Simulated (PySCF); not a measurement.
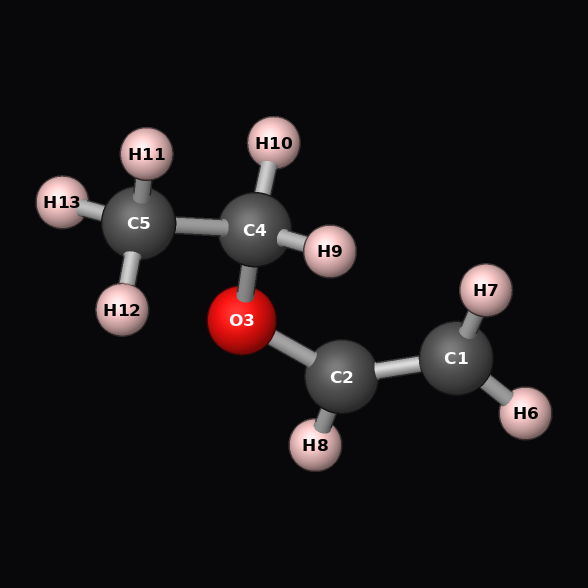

Geometry: an image of a reaction path computed with GFN2-xTB, not a minimum. Properties computed with GIAO PBE0/pcSseg-1 NMR shielding, non-relativistic, gas phase (PySCF 2.14.0). Principal shieldings σ11 ≤ σ22 ≤ σ33, span Ω = σ33 − σ11, skew κ = 3(σiso − σ22)/Ω.

Give the shielding tensors of the O atoms.

```csv
atom,σ11,σ22,σ33,σiso,Ω,κ
O3,83.7,214.5,283.1,193.8,199.4,−0.31
```

Shieldings and span in ppm.

The PBE0/pcSseg-1 NMR shielding run behind this (13 atoms in its input) took 11 s on one thread (processor not recorded).
